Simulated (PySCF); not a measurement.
**EPR calculation of CH4GeO2**

CH4GeO2, multiplicity 3, SMILES O[C][O][GeH3], computed with UKS BHandHLYP, IGLO-III on C O, def2-TZVP-core on Ge, pcH-1 on H, non-relativistic, mean-field spin-orbit, GIAO (PySCF 2.14.0).

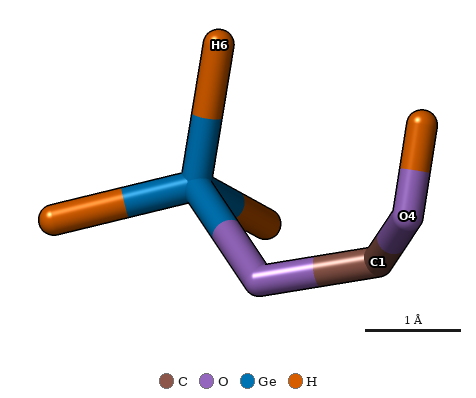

The input geometry (stick view, seen at a tilt; atoms are numbered from 1 in the order of the input). Sticks mark near contacts. Bond lengths as drawn: C–O 1.33 to 1.34 Å, Ge–H 1.53 to 1.54 Å, Ge–O 1.82 Å and H–O 0.97 Å.

Input file:
```
{"job": {"kind": "epr", "xc": "BHandHLYP"}, "charge": 0, "multiplicity": 3}
C      0.048389     0.280075    -1.479399
O     -0.119212     0.920634    -0.324735
Ge     0.444427     0.154360     1.230227
O     -0.950628    -0.186553    -2.233742
H      1.979518     0.136132     1.212670
H     -0.132128    -1.272175     1.290012
H     -0.112022     1.066002     2.329876
H     -1.112268    -1.127040    -2.052872
```

The first line tells a small driver script what to run in PySCF; the rest is the geometry in Å.

Run as:
```bash
OMP_NUM_THREADS=1 python <driver script> task.json out
```

Output:
```
UKS, coarse grid
  cycle   1  E = -2267.66203040  |g| = 1.16e+00
  cycle   2  E = -2267.63219709  |g| = 8.27e-01
  cycle   3  E = -2267.77462864  |g| = 2.83e-01
  cycle   4  E = -2267.79739428  |g| = 6.32e-02
  cycle   5  E = -2267.79851037  |g| = 1.71e-02
  cycle   6  E = -2267.79869446  |g| = 7.45e-03
  cycle   7  E = -2267.79873339  |g| = 2.80e-03
  cycle   8  E = -2267.79874169  |g| = 9.10e-04
UKS, final grid
  cycle   1  E = -2267.79874451  |g| = 5.72e-04
  cycle   2  E = -2267.79874470  |g| = 5.73e-04
  cycle   3  E = -2267.79874483  |g| = 1.50e-04
  cycle   4  E = -2267.79874487  |g| = 7.35e-05
  cycle   5  E = -2267.79874487  |g| = 1.94e-05
E = -2267.79874487 Eh   <S^2> = 2.0079 (exact 2.0000)
g shifts (ppm)      1          2          3
  rmc          -214       -214       -214
  gc             43        -24         22
  oz_so        -216        -14        758
  total        -386       -251        567
hyperfine (MHz)  atom isotope    a_iso     a_fc   dipolar eigenvalues
    0   13C     458.41     458.57    -71.14      2.61     68.53
    1   17O     -54.70     -54.77    -21.25      0.06     21.19
    2  73Ge     -20.50     -20.63     -2.30      1.08      1.22
    3   17O     -64.27     -64.30    -25.23      7.79     17.44
    4    1H      -2.60      -2.60     -2.29     -1.90      4.19
    5    1H       1.53       1.52     -2.45     -1.90      4.35
    6    1H       5.75       5.75     -1.60     -1.32      2.92
    7    1H      66.53      66.52    -11.00     -6.43     17.43
zero-field splitting (cm-1)  D = 1.4294  E = 0.1732  (spin-spin 0.5554, spin-orbit 1.0180)
```

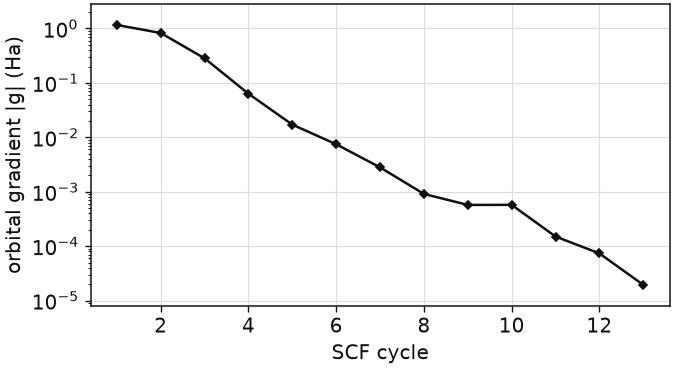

Convergence of the self-consistent field: orbital gradient |g| against the SCF cycle. All cycles printed in the log are drawn one after another.

Summary:

- outcome: converged
- total energy: −2267.798745 hartree
- ⟨S²⟩: 2.008
- isotropic g: 2.0023
- hardware: 1 CPU thread, shared host
- wall time: 3.2 min
- peak memory: 0.8 GiB

Hardware: one thread of Arm Neoverse N1. The machine was shared with other jobs.
